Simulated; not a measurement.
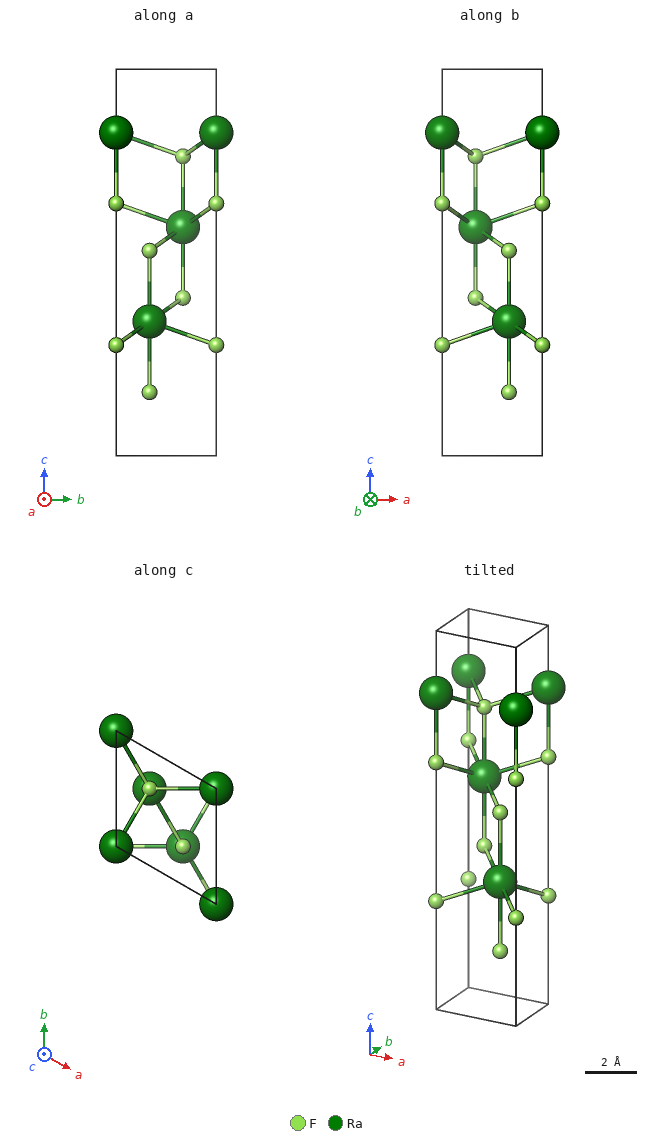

The figure gives a ball-and-stick picture of the atoms, viewed along the a axis, along the b axis, along the c axis and slightly off an axis. One conventional unit cell is framed, with atoms on its boundary repeated.

Lattice parameters: a = 4.556 Å, b = 4.556 Å, c = 15.229 Å, α = 90.00°, β = 90.00°, γ = 120.00°.

Question: Transcribe the picture into a table of Wyckoff sites, with free fractional coordinates to two decimals.

Answer: Space group P3m1 (No. 156).
| atom | site | x | y | z |
| --- | --- | --- | --- | --- |
| F | 1c | 0.6667 | 0.3333 | 0.16 |
| F | 1a | 0.00 | 0.00 | 0.29 |
| Ra | 1c | 0.6667 | 0.3333 | 0.35 |
| F | 1b | 0.3333 | 0.6667 | 0.41 |
| F | 1c | 0.6667 | 0.3333 | 0.53 |
| Ra | 1b | 0.3333 | 0.6667 | 0.59 |
| F | 1a | 0.00 | 0.00 | 0.65 |
| F | 1b | 0.3333 | 0.6667 | 0.77 |
| Ra | 1a | 0.00 | 0.00 | 0.84 |

Its origin is a structure type filled with these elements by a generator (whether the compound takes this form wasn't checked); a slab was cut from it. Earlier steps of the study may have refined or changed the cell and positions. It was run through an electronic-structure code as a DFT input.

At this level of theory the cell isn't at rest (forces up to 2.1 eV/Å), so its distances can differ from those at equilibrium, the more so the softer the solid.

The PBE single point behind this (9 atoms in its input) took 23 s of wall time on 2 threads of Arm Neoverse V2, with a peak memory of 1.1 GiB. The command was `dft run input.yaml --threads 2 --pin off --max-ram 5632MiB --backend cpu --events-out ev --progress --plain --runs-dir out`. The host was shared, so the time is rough. The program was a development build.
